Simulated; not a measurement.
## Run report: C$_{18}$H$_{18}$LaN$_{3}$O$_{6}$ (charge +1), geometry relaxation (part 2 of 2)

The same run, continued: C$_{18}$H$_{18}$LaN$_{3}$O$_{6}$ (La(3-CNacac)3), charge +1, multiplicity 2; UKS PBE-D4/def2-SVP. The geometry: PBE-D4/def2-SVP start.

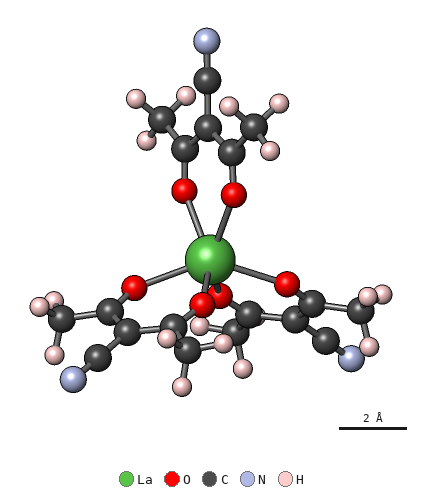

*The geometry at step 3 of the log (ball-and-stick view, seen at an oblique angle).*

Trajectory as extended XYZ (Å, eV, eV/Å), 5 frames, from step=1 to step=5:
```
46
Properties=species:S:1:pos:R:3:forces:R:3 step=1 energy=-36504.98762
La   -0.0027   -0.0010    0.0045   -0.0019  -0.0019  -0.0015
O     0.4702   -0.4926    2.3316    0.3171   0.0947   0.0643
C     1.4088   -0.3887    3.1841   -0.6964  -0.3543   0.4164
C     1.1497   -0.8842    4.5855   -0.0078   0.0355  -0.1809
C     2.6940    0.1767    2.8728    0.2847   0.0161   0.3077
C     3.6705    0.2414    3.9115   -0.3184  -0.0144  -0.3461
N     4.4771    0.2972    4.7666    0.1235   0.0049   0.1349
C     3.0508    0.6807    1.5739    0.4405   0.3357  -0.6963
C     4.4325    1.2503    1.3665   -0.1793  -0.0433  -0.0148
O     2.2553    0.6700    0.5812    0.0482  -0.0708   0.3312
H     1.8809   -1.6712    4.8630    0.0139  -0.0040   0.0058
H     1.2872   -0.0654    5.3215    0.0106   0.0107   0.0041
H     0.1227   -1.2845    4.6551    0.0229   0.0057   0.0063
H     5.2077    0.4926    1.6026    0.0066  -0.0117   0.0134
H     4.5426    1.5885    0.3209    0.0049  -0.0032   0.0240
H     4.6126    2.0987    2.0584    0.0063   0.0038   0.0123
O    -2.3323    0.4654    0.4916   -0.0662   0.3157  -0.0967
C    -3.1877    1.4011    0.3851   -0.4120  -0.6963   0.3572
C    -4.5899    1.1370    0.8753    0.1785  -0.0090  -0.0371
C    -2.8784    2.6882   -0.1771   -0.3091   0.2834  -0.0161
C    -3.9200    3.6613   -0.2449    0.3470  -0.3186   0.0159
N    -4.7780    4.4647   -0.3031   -0.1356   0.1242  -0.0055
C    -1.5783    3.0503   -0.6741    0.6970   0.4413  -0.3380
C    -1.3727    4.4336   -1.2403    0.0146  -0.1789   0.0450
O    -0.5831    2.2578   -0.6607   -0.3309   0.0479   0.0703
H    -4.8705    1.8635    1.6655   -0.0052   0.0139   0.0039
H    -5.3242    1.2777    0.0556   -0.0042   0.0102  -0.0099
H    -4.6588    0.1078    1.2703   -0.0062   0.0244  -0.0060
H    -1.6112    5.2065   -0.4809   -0.0135   0.0065   0.0117
H    -0.3267    4.5466   -1.5764   -0.0229   0.0052   0.0031
H    -2.0636    4.6148   -2.0892   -0.0124   0.0056  -0.0034
O    -0.4868   -2.3293   -0.4717    0.0923  -0.0639  -0.3180
C    -0.3801   -3.1805   -1.4113   -0.3446  -0.4189   0.7016
C    -0.8692   -4.5842   -1.1530    0.0328   0.1807   0.0071
C     0.1841   -2.8658   -2.6961    0.0169  -0.3080  -0.2859
C     0.2527   -3.9032   -3.6737   -0.0163   0.3457   0.3203
N     0.3117   -4.7576   -4.4809    0.0056  -0.1348  -0.1245
C     0.6826   -1.5645   -3.0516    0.3254   0.7041  -0.4426
C     1.2494   -1.3527   -4.4338   -0.0403   0.0132   0.1805
O     0.6679   -0.5726   -2.2550   -0.0670  -0.3317  -0.0477
H    -1.6566   -4.8638   -1.8829   -0.0048  -0.0064  -0.0140
H    -0.0478   -5.3168   -1.2934    0.0107  -0.0032  -0.0105
H    -1.2671   -4.6569   -0.1253    0.0054  -0.0060  -0.0235
H     0.4909   -1.5889   -5.2081   -0.0119  -0.0138  -0.0060
H     1.5846   -0.3059   -4.5423   -0.0029  -0.0238  -0.0049
H     2.0992   -2.0420   -4.6170    0.0042  -0.0126  -0.0068
46
Properties=species:S:1:pos:R:3:forces:R:3 step=2 energy=-36505.02585
La   -0.0028   -0.0012    0.0041    0.0021   0.0022   0.0013
O     0.4905   -0.4882    2.3433    0.0740   0.0598  -0.0596
C     1.4171   -0.3894    3.2056   -0.3216  -0.1992   0.1297
C     1.1545   -0.8906    4.5999    0.0216   0.0477  -0.0965
C     2.7094    0.1776    2.8891    0.1689   0.0073   0.1828
C     3.6823    0.2422    3.9242   -0.1116  -0.0021  -0.1246
N     4.4899    0.2977    4.7807    0.0274  -0.0011   0.0323
C     3.0721    0.6831    1.5834    0.1367   0.1914  -0.3271
C     4.4465    1.2581    1.3721   -0.0949  -0.0525   0.0189
O     2.2660    0.6680    0.6026   -0.0608  -0.0608   0.0756
H     1.8869   -1.6771    4.8764    0.0076   0.0014   0.0022
H     1.2909   -0.0739    5.3390    0.0054   0.0006   0.0073
H     0.1283   -1.2921    4.6668    0.0074   0.0026   0.0034
H     5.2248    0.5026    1.6070    0.0079  -0.0004   0.0064
H     4.5539    1.5978    0.3272    0.0032  -0.0018   0.0078
H     4.6256    2.1059    2.0654    0.0019  -0.0013   0.0075
O    -2.3444    0.4851    0.4866    0.0612   0.0743  -0.0567
C    -3.2090    1.4093    0.3864   -0.1325  -0.3237   0.1879
C    -4.6045    1.1417    0.8817    0.0968   0.0228  -0.0439
C    -2.8945    2.7032   -0.1781   -0.1830   0.1675  -0.0075
C    -3.9324    3.6730   -0.2454    0.1238  -0.1113   0.0030
N    -4.7916    4.4775   -0.3031   -0.0318   0.0274   0.0009
C    -1.5881    3.0709   -0.6779    0.3298   0.1429  -0.1797
C    -1.3782    4.4475   -1.2480   -0.0200  -0.0965   0.0488
O    -0.6046    2.2680   -0.6597   -0.0767  -0.0623   0.0565
H    -4.8840    1.8693    1.6717   -0.0029   0.0075  -0.0012
H    -5.3416    1.2817    0.0640   -0.0065   0.0054  -0.0007
H    -4.6708    0.1133    1.2777   -0.0033   0.0079  -0.0024
H    -1.6159    5.2227   -0.4902   -0.0066   0.0071   0.0007
H    -0.3329    4.5580   -1.5852   -0.0076   0.0031   0.0015
H    -2.0704    4.6284   -2.0963   -0.0073   0.0026   0.0010
O    -0.4821   -2.3411   -0.4914    0.0641   0.0590  -0.0717
C    -0.3792   -3.2023   -1.4187   -0.2119  -0.1277   0.3136
C    -0.8755   -4.5986   -1.1578    0.0524   0.0949  -0.0196
C     0.1849   -2.8817   -2.7113    0.0077  -0.1816  -0.1683
C     0.2533   -3.9155   -3.6854   -0.0031   0.1229   0.1115
N     0.3119   -4.7712   -4.4935   -0.0009  -0.0314  -0.0272
C     0.6835   -1.5733   -3.0734    0.2042   0.3220  -0.1328
C     1.2571   -1.3582   -4.4478   -0.0573  -0.0178   0.0933
O     0.6657   -0.5936   -2.2660   -0.0649  -0.0745   0.0591
H    -1.6623   -4.8764   -1.8894    0.0018  -0.0011  -0.0079
H    -0.0566   -5.3348   -1.2968    0.0001  -0.0082  -0.0051
H    -1.2753   -4.6686   -0.1311    0.0029  -0.0034  -0.0074
H     0.5013   -1.5931   -5.2257    0.0001  -0.0063  -0.0089
H     1.5945   -0.3123   -4.5535   -0.0021  -0.0077  -0.0033
H     2.1061   -2.0495   -4.6292   -0.0018  -0.0078  -0.0008
46
Properties=species:S:1:pos:R:3:forces:R:3 step=3 energy=-36505.03838
La   -0.0025   -0.0009    0.0039    0.0010   0.0005   0.0000
O     0.4796   -0.4903    2.3341    0.0202  -0.0052  -0.0255
C     1.4036   -0.4003    3.1975   -0.0261   0.0530   0.0001
C     1.1445   -0.8958    4.5899    0.0236  -0.0072  -0.0195
C     2.6992    0.1772    2.8786    0.0036  -0.0002   0.0065
C     3.6692    0.2414    3.9107    0.0193   0.0054   0.0161
N     4.4770    0.2966    4.7681   -0.0113  -0.0032  -0.0093
C     3.0641    0.6935    1.5693    0.0064  -0.0579  -0.0239
C     4.4371    1.2620    1.3617   -0.0220   0.0083   0.0222
O     2.2576    0.6694    0.5915   -0.0273   0.0061   0.0187
H     1.8782   -1.6813    4.8666    0.0002   0.0000   0.0060
H     1.2850   -0.0776    5.3269    0.0020  -0.0018  -0.0022
H     0.1187   -1.2966    4.6623   -0.0016  -0.0038   0.0040
H     5.2128    0.5048    1.6011   -0.0030   0.0017   0.0016
H     4.5503    1.6012    0.3175    0.0040   0.0039  -0.0016
H     4.6169    2.1089    2.0563    0.0061   0.0007   0.0007
O    -2.3352    0.4742    0.4883    0.0239   0.0184   0.0009
C    -3.2013    1.3955    0.3957    0.0039  -0.0200  -0.0385
C    -4.5943    1.1320    0.8870    0.0180   0.0219   0.0028
C    -2.8838    2.6933   -0.1776   -0.0066   0.0038   0.0004
C    -3.9186    3.6602   -0.2443   -0.0169   0.0190  -0.0049
N    -4.7786    4.4652   -0.3013    0.0100  -0.0112   0.0031
C    -1.5733    3.0636   -0.6867    0.0194   0.0012   0.0431
C    -1.3677    4.4383   -1.2518   -0.0205  -0.0200  -0.0035
O    -0.5934    2.2596   -0.6614   -0.0171  -0.0257  -0.0015
H    -4.8734    1.8615    1.6757   -0.0049   0.0004  -0.0006
H    -5.3300    1.2755    0.0683    0.0010   0.0017   0.0019
H    -4.6660    0.1043    1.2830   -0.0041  -0.0020   0.0035
H    -1.6092    5.2114   -0.4927   -0.0015  -0.0017  -0.0020
H    -0.3233    4.5543   -1.5893    0.0016   0.0042  -0.0036
H    -2.0617    4.6193   -2.0989   -0.0008   0.0050  -0.0002
O    -0.4842   -2.3320   -0.4809   -0.0120   0.0257  -0.0233
C    -0.3923   -3.1936   -1.4064    0.0739  -0.0055   0.0344
C    -0.8806   -4.5888   -1.1480   -0.0143   0.0216  -0.0263
C     0.1843   -2.8712   -2.7015   -0.0002  -0.0066  -0.0038
C     0.2523   -3.9020   -3.6726    0.0051  -0.0164  -0.0187
N     0.3104   -4.7585   -4.4811   -0.0031   0.0096   0.0110
C     0.6960   -1.5598   -3.0648   -0.0789   0.0307  -0.0138
C     1.2611   -1.3478   -4.4386    0.0151  -0.0241   0.0247
O     0.6672   -0.5826   -2.2576    0.0132  -0.0217   0.0284
H    -1.6669   -4.8677   -1.8802   -0.0005  -0.0076   0.0001
H    -0.0596   -5.3220   -1.2918   -0.0015   0.0039  -0.0022
H    -1.2785   -4.6644   -0.1213   -0.0042  -0.0039   0.0014
H     0.5029   -1.5879   -5.2132    0.0014  -0.0019   0.0048
H     1.5967   -0.3024   -4.5505    0.0044   0.0013  -0.0039
H     2.1096   -2.0396   -4.6215    0.0014  -0.0004  -0.0076
46
Properties=species:S:1:pos:R:3:forces:R:3 step=4 energy=-36505.03907
La   -0.0024   -0.0009    0.0037    0.0002   0.0005   0.0000
O     0.4806   -0.4893    2.3314   -0.0012   0.0135   0.0103
C     1.4014   -0.3947    3.1975    0.0315  -0.0335  -0.0275
C     1.1458   -0.8969    4.5875   -0.0042   0.0135   0.0051
C     2.6993    0.1773    2.8786   -0.0073  -0.0024  -0.0070
C     3.6691    0.2414    3.9106    0.0145   0.0045   0.0115
N     4.4768    0.2962    4.7681   -0.0062  -0.0025  -0.0042
C     3.0649    0.6878    1.5673   -0.0324   0.0350   0.0285
C     4.4347    1.2634    1.3630    0.0064  -0.0139  -0.0030
O     2.2551    0.6686    0.5923    0.0109  -0.0135  -0.0004
H     1.8828   -1.6804    4.8613    0.0004   0.0021  -0.0030
H     1.2843   -0.0809    5.3273   -0.0009  -0.0023   0.0033
H     0.1216   -1.3019    4.6602   -0.0019  -0.0012   0.0046
H     5.2132    0.5085    1.6002    0.0031   0.0026  -0.0010
H     4.5479    1.6071    0.3202    0.0048   0.0013  -0.0016
H     4.6114    2.1082    2.0611   -0.0031  -0.0022   0.0006
O    -2.3325    0.4754    0.4875   -0.0088  -0.0003  -0.0098
C    -3.2008    1.3939    0.3920    0.0236   0.0271   0.0219
C    -4.5919    1.1333    0.8884   -0.0038  -0.0027  -0.0092
C    -2.8839    2.6935   -0.1774    0.0069  -0.0068   0.0026
C    -3.9186    3.6603   -0.2438   -0.0118   0.0138  -0.0041
N    -4.7786    4.4652   -0.3004    0.0044  -0.0057   0.0023
C    -1.5719    3.0638   -0.6826   -0.0245  -0.0277  -0.0237
C    -1.3690    4.4359   -1.2531    0.0020   0.0050   0.0101
O    -0.5944    2.2571   -0.6607   -0.0008   0.0098   0.0097
H    -4.8688    1.8657    1.6754    0.0021   0.0004  -0.0017
H    -5.3298    1.2753    0.0714   -0.0024  -0.0008   0.0018
H    -4.6641    0.1069    1.2879   -0.0046  -0.0020   0.0016
H    -1.6089    5.2113   -0.4957    0.0008   0.0024  -0.0022
H    -0.3258    4.5523   -1.5943    0.0015   0.0047  -0.0016
H    -2.0659    4.6144   -2.0984   -0.0004  -0.0023   0.0016
O    -0.4829   -2.3295   -0.4819    0.0188  -0.0130   0.0022
C    -0.3844   -3.1946   -1.4033   -0.0502   0.0334  -0.0367
C    -0.8817   -4.5866   -1.1493    0.0191  -0.0065   0.0060
C     0.1843   -2.8715   -2.7017   -0.0025   0.0070   0.0069
C     0.2521   -3.9022   -3.6727    0.0042  -0.0118  -0.0140
N     0.3098   -4.7588   -4.4811   -0.0023   0.0043   0.0058
C     0.6878   -1.5574   -3.0666    0.0521  -0.0317   0.0399
C     1.2624   -1.3493   -4.4364   -0.0199   0.0044  -0.0084
O     0.6662   -0.5836   -2.2553   -0.0185   0.0002  -0.0148
H    -1.6655   -4.8617   -1.8856    0.0029   0.0043  -0.0006
H    -0.0636   -5.3235   -1.2903   -0.0029  -0.0044   0.0012
H    -1.2850   -4.6622   -0.1247   -0.0006  -0.0047   0.0018
H     0.5071   -1.5864   -5.2146    0.0033   0.0012  -0.0042
H     1.6037   -0.3055   -4.5478    0.0007   0.0014  -0.0048
H     2.1083   -2.0453   -4.6151   -0.0030  -0.0006   0.0044
46
Properties=species:S:1:pos:R:3:forces:R:3 step=5 energy=-36505.03974
La   -0.0021   -0.0007    0.0032    0.0006   0.0011   0.0006
O     0.4833   -0.4900    2.3310    0.0028  -0.0017   0.0068
C     1.4047   -0.3986    3.1968   -0.0038  -0.0006  -0.0014
C     1.1483   -0.9007    4.5870    0.0018   0.0013  -0.0049
C     2.7009    0.1777    2.8803   -0.0020  -0.0002  -0.0007
C     3.6708    0.2416    3.9126    0.0009  -0.0001   0.0006
N     4.4776    0.2950    4.7709    0.0002  -0.0002   0.0006
C     3.0639    0.6926    1.5706   -0.0024   0.0003  -0.0041
C     4.4341    1.2678    1.3658   -0.0036  -0.0008   0.0018
O     2.2548    0.6705    0.5950    0.0057   0.0017   0.0010
H     1.8862   -1.6834    4.8609    0.0000   0.0005   0.0017
H     1.2858   -0.0845    5.3267    0.0008  -0.0015   0.0006
H     0.1245   -1.3068    4.6602    0.0003  -0.0007  -0.0005
H     5.2124    0.5123    1.6017    0.0004   0.0015   0.0006
H     4.5478    1.6129    0.3234   -0.0002   0.0008   0.0003
H     4.6110    2.1116    2.0650    0.0015  -0.0005   0.0000
O    -2.3321    0.4782    0.4887   -0.0072   0.0029   0.0009
C    -3.2003    1.3972    0.3956    0.0020  -0.0039   0.0010
C    -4.5915    1.1361    0.8926    0.0049   0.0019  -0.0010
C    -2.8855    2.6953   -0.1772    0.0007  -0.0020   0.0001
C    -3.9204    3.6623   -0.2433   -0.0007   0.0008   0.0001
N    -4.7810    4.4665   -0.2985   -0.0005   0.0002   0.0002
C    -1.5749    3.0633   -0.6863    0.0042  -0.0019   0.0004
C    -1.3717    4.4355   -1.2573   -0.0017  -0.0038   0.0010
O    -0.5970    2.2570   -0.6623   -0.0016   0.0054  -0.0024
H    -4.8684    1.8698    1.6781   -0.0017   0.0001  -0.0007
H    -5.3293    1.2763    0.0752   -0.0008   0.0007   0.0015
H    -4.6640    0.1103    1.2938    0.0006   0.0002   0.0007
H    -1.6106    5.2110   -0.4998   -0.0006   0.0004  -0.0016
H    -0.3289    4.5524   -1.5999   -0.0002  -0.0001  -0.0008
H    -2.0697    4.6137   -2.1018   -0.0001   0.0015   0.0004
O    -0.4839   -2.3295   -0.4847   -0.0008  -0.0036  -0.0012
C    -0.3895   -3.1937   -1.4073   -0.0010  -0.0017   0.0010
C    -0.8857   -4.5863   -1.1523    0.0011   0.0048  -0.0016
C     0.1844   -2.8732   -2.7035   -0.0003  -0.0001   0.0013
C     0.2519   -3.9042   -3.6747   -0.0001  -0.0002  -0.0003
N     0.3082   -4.7614   -4.4824   -0.0002  -0.0002   0.0001
C     0.6937   -1.5610   -3.0655    0.0007   0.0008  -0.0012
C     1.2669   -1.3524   -4.4360   -0.0008  -0.0015   0.0036
O     0.6682   -0.5863   -2.2555    0.0012   0.0008  -0.0020
H    -1.6686   -4.8621   -1.8893    0.0006  -0.0014   0.0003
H    -0.0669   -5.3227   -1.2923   -0.0014  -0.0003  -0.0005
H    -1.2898   -4.6625   -0.1279   -0.0009  -0.0003  -0.0003
H     0.5110   -1.5889   -5.2139    0.0013  -0.0004   0.0000
H     1.6089   -0.3089   -4.5482    0.0012  -0.0003  -0.0007
H     2.1122   -2.0491   -4.6152   -0.0004   0.0003  -0.0011
```

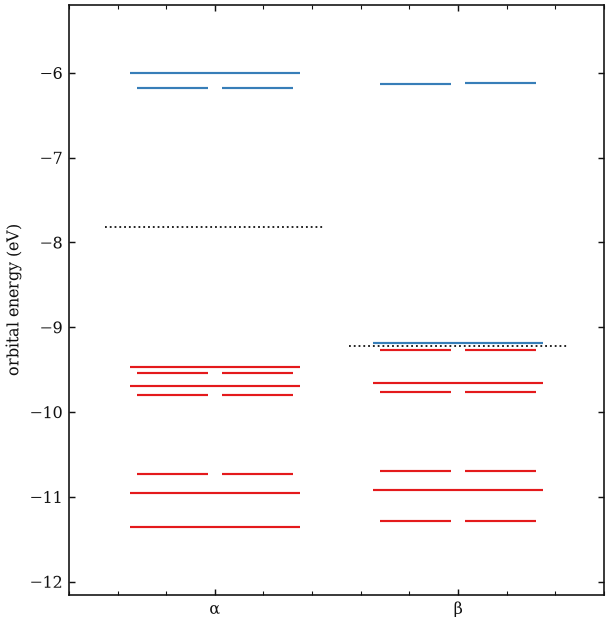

*Orbital energies near the frontier for α and β spins; the dotted line parts filled from empty levels, and levels within 0.02 eV of each other stand side by side.*

α: highest filled −9.47 eV, lowest empty −6.17 eV, 3.30 eV apart; β: highest filled −9.27 eV, lowest empty −9.18 eV, 0.09 eV apart.

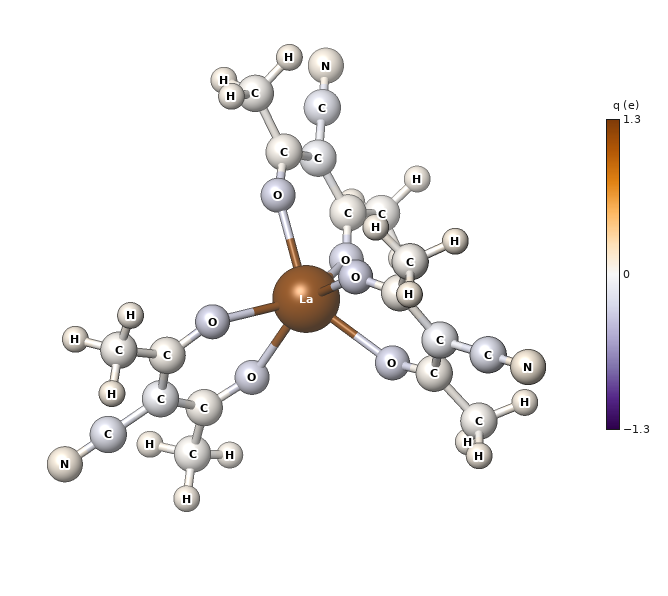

*Mulliken charges, as the colour of each atom (ball-and-stick view, seen at a tilt).*

By element: La +1.25, O −0.31, C −0.19 to +0.06, N +0.11 and H +0.07 to +0.09 e.

Results in brief:

```json
{"quantity": "outcome", "value": "converged"}
{"quantity": "total energy", "value": "−36505.0399 eV"}
{"quantity": "mean-field energy", "value": "−36503.4882 eV"}
{"quantity": "dispersion energy", "value": "−1.5516 eV"}
{"quantity": "⟨S²⟩", "value": "0.754"}
{"quantity": "HOMO (either spin)", "value": "−9.27 eV"}
{"quantity": "LUMO (either spin)", "value": "−9.18 eV"}
{"quantity": "largest force (length of the vector) at the end", "value": "0.008 eV/Å"}
{"quantity": "hardware", "value": "2 CPU threads and a GPU, shared host"}
{"quantity": "wall time", "value": "42 s (CPU time 45 s)"}
{"quantity": "peak memory", "value": "1.4 GiB"}
```

Hardware: one NVIDIA H100 GPU, with 2 threads of AMD EPYC 7R13. The machine and GPU were shared, and the program was a development build.
